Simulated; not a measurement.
**Ag: geometry relaxation (part 1 of 2)**

The run: geometry relaxation of Ag (Fd-3m, 2 atoms in the cell). Method and program: DFT, LDA, PAW with the program's default frozen-core files, scalar-relativistic, no spin polarisation.

The structure was built on a prototype by a generator; it need not be a known phase. It belongs to a series of runs on one base structure; here: cell relaxed at zero pressure. Figures and captions count atoms from 1; the log counts them from 0 in places.

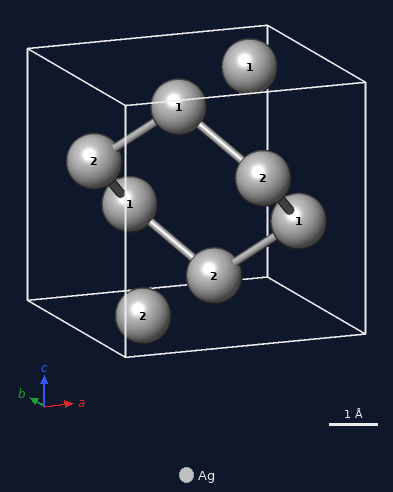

Fig. 1: The structure as given in the input (ball-and-stick view of the cell 4 times as large as that of the calculation, set on its symmetry axes, seen slightly off an axis; atoms are numbered from 1 in the order of the input). An atom can appear more than once, as a periodic image.

Input
```yaml
crystal:
  lattice:
    - [0.0, 2.7139651382, 2.7139651382]
    - [2.7139651382, 0.0, 2.7139651382]
    - [2.7139651382, 2.7139651382, 0.0]
  atoms:
    - { symbol: Ag, position: [-0.125, -0.125, -0.125] }
    - { symbol: Ag, position: [0.125, 0.125, 0.125] }
kpoints:
  mp_grid: { grid: [13, 13, 13] }
scf:
  occupations: { method: fermi_dirac, width: 0.05 }
hamiltonian:
  xc: lda
  pseudopotentials: { kind: paw }
output:
  forces: true
  stress: true
relax:
  f_tol: 0.005
  max_steps: 40
  cell: {}
```

Machine: 1 thread of Arm Neoverse V1, 112 GiB of memory available, shared host.

Command:
```bash
dft run input.yaml --threads 1 --pin off --max-ram 2048MiB --backend cpu --events-out ev --progress --plain --runs-dir out
```

Log
```
Engine: dft, aarch64-unknown-linux-gnu
Pseudopotentials: kind: paw
Pseudopotential: Ag, paw, valence charge 19, recommended cutoff 420 eV (normal), Ag.paw
Functional definition: SPW92
  exchange = slater_x
  correlation = pw_c
Crystal: 2 atoms, lattice volume = 39.980 Å³
Basis set: ecut = 420 eV, 749 PW (Γ)
Bands: 23, of which v1, the nominal top of the filled ones, is band 19 counted from 1 (18 counted from 0)
Symmetry: 48 space group operations
Space group: Fd-3m (ITA 227), of the structure as read, at distance tolerance 3.4e-5 Å
k-points: 84 of 2197
Non-local potential: Ag, projectors of the file, l = 0: 3, l = 1: 2, l = 2: 2, l = 3: 1
PAW form: soft (Blöchl's): semilocal exchange-correlation on the pseudo side does not see the compensation charge
PAW frozen core: Ag, regenerated for the run's functional, and the local potential with it (the file was generated under x = pbe(κ = 0.804, μ = 0.2195149727645171), c = pbe(β = 0.06672455060314922))
PAW one-centre angular grid: Ag, 590 points (default); XC on 64 Gauss nodes
Initial density: superposition of atomic densities (neutral atoms: chi_scale 0, normalization atom), corrected by the library's trained network
Initial wavefunctions: pseudopotential atomic-orbital guess
Functional: x = slater, c = lda
SCF iter   1: F=—  HF=-14913.382091 eV  |F-HF|=—  |Δ(HF+E_count)|=         —  Δρ=1.22e-2  dr2=5.10e-2  ethr=1.77e-3  ⟨swp⟩=5.9  Hψ=7631  notcnv=0
preconditioner: auto → LDOS  [metal: Δε(μ)=0.038 eV  Ē_g=10.407 eV  σ=0.050 eV  W_gap=0.19  n_scr=14 (ndim 8)  ℏωp=27.5 eV  f_vac=0.060  D(μ)=0.97/eV (n_scr^D=8)  β→1.0]
SCF iter   2: F=—  HF=-14913.391266 eV  |F-HF|=—  |Δ(HF+E_count)|=   9.18e-3  Δρ=1.57e-2  dr2=7.45e-2  ethr=1.34e-4  ⟨swp⟩=2.3  Hψ=4521  notcnv=0
preconditioner: auto → Kerker (q_TF=auto, 2.705 Å⁻¹)  [metal: Δε(μ)=0.032 eV  Ē_g=10.615 eV  σ=0.050 eV  W_gap=0.16  n_scr=14 (ndim 8)  ℏωp=27.5 eV  f_vac=0.061  D(μ)=0.88/eV (n_scr^D=0)  β→0.5]
SCF iter   3: F=—  HF=-14913.368306 eV  |F-HF|=—  |Δ(HF+E_count)|=   2.30e-2  Δρ=1.65e-3  dr2=4.05e-4  ethr=1.34e-4  ⟨swp⟩=3.0  Hψ=3860  notcnv=0
SCF iter   4: F=—  HF=-14913.368143 eV  |F-HF|=—  |Δ(HF+E_count)|=   1.63e-4  Δρ=2.69e-4  dr2=2.62e-5  ethr=1.07e-6  ⟨swp⟩=2.1  Hψ=3342  notcnv=0
SCF iter   5: F=—  HF=-14913.368132 eV  |F-HF|=—  |Δ(HF+E_count)|=   1.10e-5  Δρ=9.37e-5  dr2=5.73e-6  ethr=6.90e-8  ⟨swp⟩=2.0  Hψ=3530  notcnv=0
SCF iter   6: F=-14913.368131 eV  HF=-14913.368131 eV  |F-HF|=4.00e-8  |Δ(HF+E_count)|=   1.04e-6  Δρ=1.48e-5  dr2=6.31e-8  ethr=2.63e-10  ⟨swp⟩=3.6  Hψ=7745  notcnv=0
SCF 1 converged in 6 iterations: F = -14913.368131 eV  dr2 = 6.31e-8
  greatest PAW one-centre occupation: 1.002 electrons in one spin orbital (limit 2), on the Ag atom at site 1 (counted from 0), in its partial waves of l = 0
relax step   1: F+E_penalty+E_count = -14913.36813080 eV  Δ(F+E_penalty+E_count) = +0.000e0 eV  max|allowed force component| = 4.626e-18 eV/Å  Δτ_max = 0.0000 Å  P = +28.546 GPa  Ω = 39.980 Å³  (6 SCF iters, dr2 threshold 1.00e-7 eV, accepted)
Crystal: 2 atoms, lattice volume = 46.117 Å³
Basis set: ecut = 420 eV, 893 PW (Γ)
Initial density: handed on by an earlier stage of this run
Initial wavefunctions: those handed on with the density
iter 1 solved again at ethr=1.20e-4 eV; its pass at ethr=3.10e-3 eV (dr2=4.54e-2 eV) is discarded
SCF iter   1: F=—  HF=-14914.053459 eV  |F-HF|=—  |Δ(HF+E_count)|=         —  Δρ=8.82e-3  dr2=4.81e-2  ethr=1.20e-4  ⟨swp⟩=1.0  Hψ=10056  notcnv=0
preconditioner: auto → none  [insulator: Δε(μ)=0.265 eV  Ē_g=9.744 eV  σ=0.050 eV  W_gap=0.57  n_scr=14 (ndim 8)  ℏωp=25.6 eV  f_vac=0.108  D(μ)=0.70/eV (n_scr^D=0)  ε∞_Penn≈7.9]
SCF iter   2: F=—  HF=-14914.041518 eV  |F-HF|=—  |Δ(HF+E_count)|=   1.19e-2  Δρ=6.58e-3  dr2=1.05e-2  ethr=1.20e-4  ⟨swp⟩=2.1  Hψ=3197  notcnv=0
SCF iter   3: F=—  HF=-14914.038437 eV  |F-HF|=—  |Δ(HF+E_count)|=   3.08e-3  Δρ=1.86e-3  dr2=8.77e-4  ethr=2.77e-5  ⟨swp⟩=2.5  Hψ=3693  notcnv=0
SCF iter   4: F=—  HF=-14914.038173 eV  |F-HF|=—  |Δ(HF+E_count)|=   2.63e-4  Δρ=3.12e-4  dr2=1.52e-5  ethr=2.31e-6  ⟨swp⟩=2.6  Hψ=3352  notcnv=0
SCF iter   5: F=—  HF=-14914.038173 eV  |F-HF|=—  |Δ(HF+E_count)|=   7.72e-7  Δρ=1.50e-5  dr2=4.33e-8  ethr=5.26e-10  ⟨swp⟩=2.9  Hψ=7849  notcnv=0
SCF iter   6: F=-14914.038173 eV  HF=-14914.038173 eV  |F-HF|=1.46e-11  |Δ(HF+E_count)|=   2.35e-8  Δρ=1.00e-6  dr2=2.72e-10  ethr=1.14e-10  ⟨swp⟩=1.2  Hψ=5800  notcnv=0
SCF 2 converged in 6 iterations: F = -14914.038173 eV  dr2 = 2.72e-10
relax step   2: F+E_penalty+E_count = -14914.03817261 eV  Δ(F+E_penalty+E_count) = -6.700e-1 eV  max|allowed force component| = 4.395e-17 eV/Å  Δτ_max = 0.0000 Å  P = +8.941 GPa  Ω = 46.117 Å³  energy of the carried Pulay correction = -8.305e-4 eV  (6 SCF iters, dr2 threshold 2.00e-7 eV, accepted)
Crystal: 2 atoms, lattice volume = 49.580 Å³
Basis set: ecut = 420 eV, 941 PW (Γ)
iter 1 solved again at ethr=3.51e-5 eV; its pass at ethr=3.10e-3 eV (dr2=1.33e-2 eV) is discarded
SCF iter   1: F=—  HF=-14914.164871 eV  |F-HF|=—  |Δ(HF+E_count)|=         —  Δρ=4.71e-3  dr2=1.42e-2  ethr=3.51e-5  ⟨swp⟩=1.0  Hψ=9725  notcnv=0
preconditioner: auto → none  [insulator: Δε(μ)=0.227 eV  Ē_g=9.273 eV  σ=0.050 eV  W_gap=0.54  n_scr=14 (ndim 8)  ℏωp=24.7 eV  f_vac=0.143  D(μ)=0.72/eV (n_scr^D=0)  ε∞_Penn≈8.1]
SCF iter   2: F=—  HF=-14914.161584 eV  |F-HF|=—  |Δ(HF+E_count)|=   3.29e-3  Δρ=3.44e-3  dr2=3.32e-3  ethr=3.51e-5  ⟨swp⟩=2.0  Hψ=3192  notcnv=0
SCF iter   3: F=—  HF=-14914.160598 eV  |F-HF|=—  |Δ(HF+E_count)|=   9.85e-4  Δρ=9.45e-4  dr2=2.18e-4  ethr=8.72e-6  ⟨swp⟩=2.7  Hψ=3359  notcnv=0
SCF iter   4: F=—  HF=-14914.160511 eV  |F-HF|=—  |Δ(HF+E_count)|=   8.73e-5  Δρ=1.32e-4  dr2=2.99e-6  ethr=5.73e-7  ⟨swp⟩=2.7  Hψ=3455  notcnv=0
SCF iter   5: F=—  HF=-14914.160507 eV  |F-HF|=—  |Δ(HF+E_count)|=   4.04e-6  Δρ=7.61e-6  dr2=1.31e-8  ethr=5.26e-10  ⟨swp⟩=4.0  Hψ=6374  notcnv=0
SCF iter   6: F=-14914.160507 eV  HF=-14914.160507 eV  |F-HF|=4.18e-11  |Δ(HF+E_count)|=  7.11e-10  Δρ=6.08e-7  dr2=1.47e-10  ethr=3.44e-11  ⟨swp⟩=1.2  Hψ=5810  notcnv=0
SCF 3 converged in 6 iterations: F = -14914.160507 eV  dr2 = 1.47e-10
relax step   3: F+E_penalty+E_count = -14914.16050710 eV  Δ(F+E_penalty+E_count) = -1.223e-1 eV  max|allowed force component| = 3.585e-17 eV/Å  Δτ_max = 0.0000 Å  P = +2.819 GPa  Ω = 49.580 Å³  energy of the carried Pulay correction = -1.249e-3 eV  (6 SCF iters, dr2 threshold 2.00e-7 eV, accepted)
Crystal: 2 atoms, lattice volume = 51.354 Å³
Basis set: ecut = 420 eV, 965 PW (Γ)
iter 1 solved again at ethr=8.74e-6 eV; its pass at ethr=3.10e-3 eV (dr2=3.32e-3 eV) is discarded
SCF iter   1: F=—  HF=-14914.179237 eV  |F-HF|=—  |Δ(HF+E_count)|=         —  Δρ=2.34e-3  dr2=3.58e-3  ethr=8.74e-6  ⟨swp⟩=1.0  Hψ=9655  notcnv=0
preconditioner: auto → none  [metal: Δε(μ)=0.195 eV  Ē_g=9.051 eV  σ=0.050 eV  W_gap=0.48  n_scr=14 (ndim 8)  ℏωp=24.3 eV  f_vac=0.157  D(μ)=0.71/eV (n_scr^D=0)]
SCF iter   2: F=—  HF=-14914.178431 eV  |F-HF|=—  |Δ(HF+E_count)|=   8.07e-4  Δρ=1.70e-3  dr2=8.55e-4  ethr=8.74e-6  ⟨swp⟩=2.0  Hψ=2856  notcnv=0
SCF iter   3: F=—  HF=-14914.178160 eV  |F-HF|=—  |Δ(HF+E_count)|=   2.71e-4  Δρ=4.62e-4  dr2=5.27e-5  ethr=2.25e-6  ⟨swp⟩=2.7  Hψ=3361  notcnv=0
SCF iter   4: F=—  HF=-14914.178142 eV  |F-HF|=—  |Δ(HF+E_count)|=   1.79e-5  Δρ=6.04e-5  dr2=6.26e-7  ethr=1.39e-7  ⟨swp⟩=2.7  Hψ=3478  notcnv=0
SCF iter   5: F=-14914.178142 eV  HF=-14914.178142 eV  |F-HF|=8.91e-10  |Δ(HF+E_count)|=   2.54e-8  Δρ=3.36e-6  dr2=2.52e-9  ethr=5.26e-10  ⟨swp⟩=3.4  Hψ=5537  notcnv=0
SCF 4 converged in 5 iterations: F = -14914.178142 eV  dr2 = 2.52e-9
relax step   4: F+E_penalty+E_count = -14914.17814187 eV  Δ(F+E_penalty+E_count) = -1.763e-2 eV  max|allowed force component| = 1.850e-17 eV/Å  Δτ_max = 0.0000 Å  P = +0.473 GPa  Ω = 51.354 Å³  energy of the carried Pulay correction = -1.452e-3 eV  (5 SCF iters, dr2 threshold 2.00e-7 eV, accepted)
Crystal: 2 atoms, lattice volume = 51.746 Å³
iter 1 solved again at ethr=1.82e-7 eV; its pass at ethr=3.10e-3 eV (dr2=6.91e-5 eV) is discarded
SCF iter   1: F=—  HF=-14914.178734 eV  |F-HF|=—  |Δ(HF+E_count)|=         —  Δρ=5.14e-4  dr2=1.72e-4  ethr=1.82e-7  ⟨swp⟩=2.0  Hψ=9346  notcnv=0
eigensolver tolerance schedule calibrated: the retry pair's looser diagonalisation under-reported the residual by θ = 0.60 (0.14/decade); ethr = c·dr2/N_el runs at the constant in force after the calibration composes with the one it found (an armed cap, an earlier calibration), c = 5.0e-2
preconditioner: auto → none  [metal: Δε(μ)=0.055 eV  Ē_g=8.963 eV  σ=0.050 eV  W_gap=0.25  n_scr=14 (ndim 8)  ℏωp=24.2 eV  f_vac=0.165  D(μ)=0.71/eV (n_scr^D=0)]
SCF iter   2: F=—  HF=-14914.178696 eV  |F-HF|=—  |Δ(HF+E_count)|=   3.81e-5  Δρ=3.70e-4  dr2=4.16e-5  ethr=1.82e-7  ⟨swp⟩=2.0  Hψ=3359  notcnv=0
SCF iter   3: F=—  HF=-14914.178683 eV  |F-HF|=—  |Δ(HF+E_count)|=   1.27e-5  Δρ=1.03e-4  dr2=2.46e-6  ethr=5.49e-8  ⟨swp⟩=2.1  Hψ=3338  notcnv=0
SCF iter   4: F=-14914.178682 eV  HF=-14914.178682 eV  |F-HF|=1.67e-9  |Δ(HF+E_count)|=   9.31e-7  Δρ=9.44e-6  dr2=1.56e-8  ethr=2.64e-10  ⟨swp⟩=2.4  Hψ=7388  notcnv=0
SCF 5 converged in 4 iterations: F = -14914.178682 eV  dr2 = 1.56e-8
relax step   5: F+E_penalty+E_count = -14914.17868249 eV  Δ(F+E_penalty+E_count) = -5.406e-4 eV  max|allowed force component| = 1.850e-17 eV/Å  Δτ_max = 0.0000 Å  P = +0.008 GPa  Ω = 51.746 Å³  energy of the carried Pulay correction = -1.496e-3 eV  (4 SCF iters, dr2 threshold 2.00e-7 eV, accepted)
Initial wavefunctions: pseudopotential atomic-orbital guess (no wavefunctions were taken with the density)
iter 1 solved again at ethr=2.20e-7 eV; its pass at ethr=3.10e-3 eV (dr2=8.36e-5 eV) is discarded
SCF iter   1: F=—  HF=-14914.185129 eV  |F-HF|=—  |Δ(HF+E_count)|=         —  Δρ=9.33e-4  dr2=3.55e-5  ethr=2.20e-7  ⟨swp⟩=3.0  Hψ=12688  notcnv=0
preconditioner: auto → none  [metal: Δε(μ)=0.192 eV  Ē_g=8.976 eV  σ=0.050 eV  W_gap=0.48  n_scr=14 (ndim 8)  ℏωp=24.2 eV  f_vac=0.161  D(μ)=0.71/eV (n_scr^D=0)]
SCF iter   2: F=—  HF=-14914.185298 eV  |F-HF|=—  |Δ(HF+E_count)|=   1.69e-4  Δρ=4.58e-4  dr2=1.58e-5  ethr=9.34e-8  ⟨swp⟩=2.0  Hψ=3526  notcnv=0
SCF iter   3: F=—  HF=-14914.185331 eV  |F-HF|=—  |Δ(HF+E_count)|=   3.25e-5  Δρ=2.34e-4  dr2=2.24e-6  ethr=4.16e-8  ⟨swp⟩=2.0  Hψ=2856  notcnv=0
SCF iter   4: F=—  HF=-14914.185356 eV  |F-HF|=—  |Δ(HF+E_count)|=   2.55e-5  Δρ=2.38e-5  dr2=2.92e-8  ethr=5.90e-9  ⟨swp⟩=2.0  Hψ=3348  notcnv=0
SCF iter   5: F=—  HF=-14914.185356 eV  |F-HF|=—  |Δ(HF+E_count)|=   1.59e-7  Δρ=1.01e-6  dr2=4.90e-11  ethr=7.68e-11  ⟨swp⟩=2.8  Hψ=3567  notcnv=0
SCF iter   6: F=-14914.185356 eV  HF=-14914.185356 eV  |F-HF|=7.28e-12  |Δ(HF+E_count)|=  3.29e-10  Δρ=8.75e-8  dr2=1.72e-12  ethr=1.00e-12  ⟨swp⟩=5.0  Hψ=7963  notcnv=0
SCF 6 converged in 6 iterations: F = -14914.185356 eV  dr2 = 1.72e-12
relax step   6: F+E_penalty+E_count = -14914.18535642 eV  Δ(F+E_penalty+E_count) = -6.674e-3 eV  max|allowed force component| = 1.619e-17 eV/Å  Δτ_max = 0.0000 Å  P = +0.398 GPa  Ω = 51.746 Å³  stress off target by 3.98e-1 GPa  SCF on the basis re-selected at this cell (its energy is not comparable with the rows above)  (6 SCF iters)
basis re-selected at this cell: Δ(F+E_penalty+E_count) = -6.674e-3 eV, ΔP = +0.390 GPa vs the last step (what re-selecting the basis moved, of the pressure what is left beyond the Pulay correction that the steps carried, after the strain that the cell walked since its last selection, with what the two solves' SCF thresholds leave and, on support functions, any second-order correction that the steps lacked; it is no measure of the basis error at this ecutwfc). The dense FFT grid was sized anew with the basis: this SCF ran on 30×30×30 points, the steps before it on 27×27×27, so part of this shift can come from that change (see relax.cell in the input reference). This SCF's stress stands 3.98e-1 GPa from its target on what of the cell is left free (relax.cell.stress_tol is 5.00e-2 GPa) and its largest allowed force component is 1.62e-17 eV/Å (relax.f_tol is 5.00e-3 eV/Å): not within both, so this SCF does not close the relaxation
Crystal: 2 atoms, lattice volume = 52.085 Å³
iter 1 solved again at ethr=1.18e-7 eV; its pass at ethr=3.10e-3 eV (dr2=4.48e-5 eV) is discarded
```

The run behind this (2 atoms in its input) took 30 s of wall time on one thread of Arm Neoverse V1. The machine was shared, so the time is rough. The program was a development build.
